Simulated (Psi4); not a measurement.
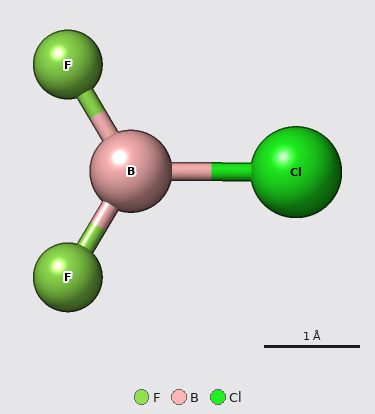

Figure 1. The structure as given in the input (ball-and-stick view, seen on its broad side). Bond lengths as drawn: B–Cl 1.74 Å and B–F 1.31 Å.

**Polarizability calculation of BClF2**

The run: polarizability calculation of BClF2. Method and program: PBE/def2-TZVPP, RKS (Psi4 1.11).

The geometry comes from this level: PBE0-D4/def2-TZVP.

## Input (job.py)
```python
import psi4

psi4.set_memory('1600 MB')
psi4.set_num_threads(1)
psi4.core.set_output_file('run.log', False)

molecule = psi4.geometry("""
0 1
F     -0.32824543    -2.37028348    -1.03235738
B     -0.12680062    -0.07804569    -0.11716302
F     -1.91164695     1.56866166    -0.60036599
Cl     2.47157280     0.76590600     1.71152495
units au
symmetry c1
""")

psi4.set_options({
    'basis': 'def2-TZVPP',
    'reference': 'rks',
    'puream': True,
    'scf_type': 'pk',
    'dft_radial_points': 99,
    'dft_spherical_points': 590,
})

e_tot = psi4.properties("pbe", properties=['dipole_polarizabilities'], molecule=molecule)
print('E =', round(e_tot, 9))
```

Run on 1 thread of Intel Xeon (Sapphire Rapids), 192 GiB of memory available, shared host.

Command:
```bash
python job.py
```

## The program's output
```
=> Loading Basis Set <=

    Name: DEF2-TZVPP
    Role: ORBITAL
    Keyword: BASIS

         ---------------------------------------------------------
                                   SCF
                              RKS Reference
                        1 Threads,   1525 MiB Core
         ---------------------------------------------------------

  ==> Geometry <==

    Molecular point group: c1
    Full point group: C1

    Geometry (in Bohr), charge = 0, multiplicity = 1:

       Center              X                  Y                   Z               Mass
    ------------   -----------------  -----------------  -----------------  -----------------
         F           -0.834083095240    -2.497632039290    -1.360324694366    18.998403162730
         B           -0.632638285240    -0.205394249290    -0.445130334366    11.009305360000
         F           -2.417484615240     1.441313100710    -0.928333304366    18.998403162730
         CL           1.965735134760     0.638557440710     1.383557635634    34.968852682000

  Running in c1 symmetry.

  Rotational constants: A =      0.34803  B =      0.15670  C =      0.10805 [cm^-1]
  Rotational constants: A =  10433.74375  B =   4697.87926  C =   3239.33978 [MHz]
  Nuclear repulsion =  142.136300707000061

  Charge       = 0
  Multiplicity = 1
  Electrons    = 40
  Nalpha       = 20
  Nbeta        = 20

  ==> Algorithm <==

  SCF Algorithm Type is PK.
  DIIS enabled.
  MOM disabled.
  Fractional occupation disabled.
  Guess Type is SAD.
  Energy threshold   = 1.00e-06
  Density threshold  = 1.00e-06
  Integral threshold = 1.00e-12

  ==> Primary Basis <==

  Basis Set: DEF2-TZVPP
    Blend: DEF2-TZVPP
    Number of shells: 47
    Number of basis functions: 135
    Number of Cartesian functions: 156
    Spherical Harmonics?: true
    Max angular momentum: 3

  ==> DFT Potential <==

   => LibXC <=

    Version 7.1.2

   => Composite Functional: PBE <=

    PBE GGA Exchange-Correlation Functional

    Deriv               =              1
    GGA                 =           TRUE
    Meta                =          FALSE

    Exchange Hybrid     =          FALSE
    MP2 Hybrid          =          FALSE

   => Exchange Functionals <=

    1.0000     XC_GGA_X_PBE

   => Correlation Functionals <=

    1.0000     XC_GGA_C_PBE

   => LibXC Density Thresholds  <==

    XC_GGA_C_PBE:  1.00E-12
    XC_GGA_X_PBE:  1.00E-15

   => Molecular Quadrature <=

    Radial Scheme          =       TREUTLER
    Pruning Scheme         =           NONE
    Nuclear Scheme         =       TREUTLER

    Blocking Scheme        =         OCTREE
    BS radius alpha        =              1
    Pruning alpha          =              1
    Radial Points          =             99
    Spherical Points       =            590
    Total Points           =         224766
    Total Blocks           =           1702
    Max Points             =            256
    Max Functions          =            130
    Weights Tolerance      =       1.00E-15

  ==> Integral Setup <==

  Using in-core PK algorithm.
   Calculation information:
      Number of atoms:                   4
      Number of AO shells:              47
      Number of primitives:             87
      Number of atomic orbitals:       156
      Number of basis functions:       135

      Integral cutoff                 1.00e-12
      Number of threads:                 1

  Performing in-core PK
  Using 84281580 doubles for integral storage.
  We computed 532555 shell quartets total.
  Whereas there are 636756 unique shell quartets.

  ==> DiskJK: Disk-Based J/K Matrices <==

    J tasked:                  Yes
    K tasked:                   No
    wK tasked:                  No
    Memory [MiB]:             1029
    Schwarz Cutoff:          1E-12

  Cached 16.7% of DFT collocation blocks in 0.105 [GiB].

  Minimum eigenvalue in the overlap matrix is 8.3860817837E-04.
  Reciprocal condition number of the overlap matrix is 1.5750732459E-04.
    Using symmetric orthogonalization.

  ==> Pre-Iterations <==

  SCF Guess: Superposition of Atomic Densities via on-the-fly atomic UHF (no occupation information).

   -------------------------
    Irrep   Nso     Nmo
   -------------------------
     A        135     135
   -------------------------
    Total     135     135
   -------------------------

  ==> Iterations <==

                        Total Energy        Delta E     RMS |[F,P]|

   @RKS iter SAD:  -684.26872231873301   -6.84269e+02   0.00000e+00
   @RKS iter   1:  -684.47367770649066   -2.04955e-01   4.67602e-03 ADIIS/DIIS
   @RKS iter   2:  -684.30320851094700    1.70469e-01   7.22139e-03 ADIIS/DIIS
   @RKS iter   3:  -684.58750436479181   -2.84296e-01   1.22738e-03 ADIIS/DIIS
   @RKS iter   4:  -684.59654472956447   -9.04036e-03   1.85177e-04 ADIIS/DIIS
   @RKS iter   5:  -684.59673988165287   -1.95152e-04   7.41461e-05 DIIS
   @RKS iter   6:  -684.59677950788944   -3.96262e-05   2.41059e-05 DIIS
   @RKS iter   7:  -684.59678452387095   -5.01598e-06   2.62820e-06 DIIS
   @RKS iter   8:  -684.59678456634583   -4.24749e-08   4.37623e-07 DIIS
  Energy and wave function converged.

  ==> Post-Iterations <==

   Electrons on quadrature grid:
      Ntotal   =   40.0000002806 ; deviation = 2.806e-07

    Orbital Energies [Eh]
    ---------------------

    Doubly Occupied:

       1A   -100.681427     2A    -24.295632     3A    -24.295591
       4A     -9.197401     5A     -7.018034     6A     -7.012555
       7A     -7.010614     8A     -6.653453     9A     -1.162636
      10A     -1.135376    11A     -0.790748    12A     -0.538827
      13A     -0.502135    14A     -0.470107    15A     -0.461408
      16A     -0.403626    17A     -0.388575    18A     -0.377276
      19A     -0.323371    20A     -0.307109

    Virtual:

      21A     -0.046397    22A     -0.005964    23A      0.061164
      24A      0.082830    25A      0.087663    26A      0.098675
      27A      0.183264    28A      0.217097    29A      0.296133
      30A      0.299221    31A      0.302086    32A      0.307891
      33A      0.355251    34A      0.367803    35A      0.440639
      36A      0.445066    37A      0.495957    38A      0.513411
      39A      0.564664    40A      0.603664    41A      0.615637
      42A      0.623069    43A      0.630895    44A      0.638079
      45A      0.655079    46A      0.678390    47A      0.741439
      48A      0.828037    49A      0.838477    50A      0.880575
      51A      0.925657    52A      0.979307    53A      1.108580
      54A      1.239447    55A      1.484919    56A      1.501836
      57A      1.577316    58A      1.581142    59A      1.616524
      60A      1.632541    61A      1.685798    62A      1.692045
      63A      1.721092    64A      1.758854    65A      1.776771
      66A      1.783144    67A      1.822930    68A      1.883222
      69A      1.903507    70A      1.919369    71A      1.950676
      72A      1.985029    73A      1.987612    74A      2.085408
      75A      2.120324    76A      2.138097    77A      2.290101
      78A      2.306978    79A      2.311098    80A      2.316070
      81A      2.419534    82A      2.491247    83A      2.594824
      84A      2.617713    85A      2.645228    86A      2.715669
      87A      2.767051    88A      2.791925    89A      2.844258
      90A      3.015760    91A      3.121842    92A      3.315460
      93A      3.392461    94A      3.411453    95A      3.698761
      96A      3.839871    97A      3.992096    98A      4.069905
      99A      4.232481   100A      6.676007   101A      6.679341
     102A      6.695794   103A      6.697382   104A      6.731741
     105A      6.801354   106A      6.834265   107A      6.858292
     108A      6.912557   109A      6.914527   110A      6.930322
     111A      7.002373   112A      7.192852   113A      7.311011
     114A      7.871692   115A      7.896047   116A      7.948203
     117A      8.001712   118A      8.064845   119A      8.115460
     120A      8.214132   121A      8.233224   122A      8.258784
     123A      8.536589   124A      8.618592   125A      8.659582
     126A      8.691059   127A      8.764120   128A      8.937305
     129A     10.521777   130A     10.583634   131A     11.045818
     132A     15.052532   133A     24.904856   134A     56.518618
     135A     56.744404

    Final Occupation by Irrep:
              A
    DOCC [    20 ]
    NA   [    20 ]
    NB   [    20 ]

  @RKS Final Energy:  -684.59678456634583

   => Energetics <=

    Nuclear Repulsion Energy =            142.1363007070000606
    One-Electron Energy =               -1229.8514987830221799
    Two-Electron Energy =                 456.0244540055047082
    DFT Exchange-Correlation Energy =     -52.9060404958285559
    Empirical Dispersion Energy =           0.0000000000000000
    VV10 Nonlocal Energy =                  0.0000000000000000
    Total Energy =                       -684.5967845663458320

Computation Completed

Properties will be evaluated at   0.000000,   0.000000,   0.000000 [a0]

Properties computed using the PBE density matrix

 Multipole Moments:

 ------------------------------------------------------------------------------------
     Multipole            Electronic (a.u.)      Nuclear  (a.u.)        Total (a.u.)
 ------------------------------------------------------------------------------------

 L = 1.  Multiply by 2.5417464519 to convert [e a0] to [Debye]
 Dipole X            :         -0.9177017            0.9901965            0.0724948
 Dipole Y            :         -0.2977631            0.3216348            0.0238717
 Dipole Z            :         -0.6456950            0.6969061            0.0512111
 Magnitude           :                                                    0.0919126

 ------------------------------------------------------------------------------------

         ---------------------------------------------------------
                       CPSCF Linear Response Solver
         ---------------------------------------------------------

   ==> Requested Responses <==

    Dipole polarizabilities

   ==> Coupled-Perturbed RKS Solver <==

    Maxiter             =         100
    Convergence         =   1.000E-06
    Number of equations =           3
   -----------------------------------------------------
     Iter   Residual RMS      Max RMS  Remain  Time [s]
   -----------------------------------------------------
    Guess      2.992e+00    3.024e+00       3         2
        1      1.253e+00    1.377e+00       3         5
        2      3.726e-01    4.043e-01       3         7
        3      1.196e-01    1.299e-01       3         9
        4      4.451e-02    4.771e-02       3        11
        5      1.039e-02    1.251e-02       3        14
        6      3.354e-03    4.389e-03       3        16
        7      8.057e-04    9.506e-04       3        18
        8      1.405e-04    1.648e-04       3        21
        9      3.504e-05    4.380e-05       3        23
       10      6.471e-06    8.589e-06       3        25
       11      1.099e-06    1.316e-06       2        27
       12      4.552e-07    3.037e-07       0        29
   -----------------------------------------------------

    Solver has converged.

   ==> Response Properties <==

    => Dipole polarizabilities <=

              X          Y          Z
    ----- ---------- ---------- ----------
      X     28.97559    1.03372    5.62767
      Y      1.03372   25.02971    2.33637
      Z      5.62767    2.33637   24.19825

	total time  =         41 seconds =       0.68 minutes
```

## Standard output
```
E = -684.596784566
```

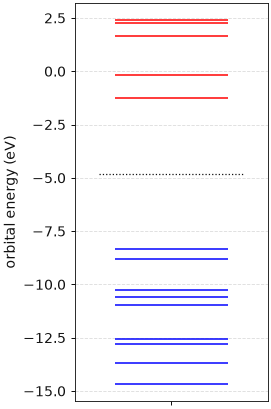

Figure 2. Orbital energies near the frontier; the dotted line parts filled from empty levels, and levels within 0.02 eV of each other stand side by side. Highest filled −8.36 eV, lowest empty −1.26 eV, 7.10 eV apart.

## Results in brief

```json
{"quantity": "outcome", "value": "converged"}
{"quantity": "total energy", "value": "−684.596785 hartree"}
{"quantity": "basis functions", "value": "135"}
{"quantity": "HOMO", "value": "−8.36 eV"}
{"quantity": "LUMO", "value": "−1.26 eV"}
{"quantity": "dipole moment", "value": "0.23 D"}
{"quantity": "wall time", "value": "42 s"}
{"quantity": "peak memory", "value": "0.97 GiB"}
```
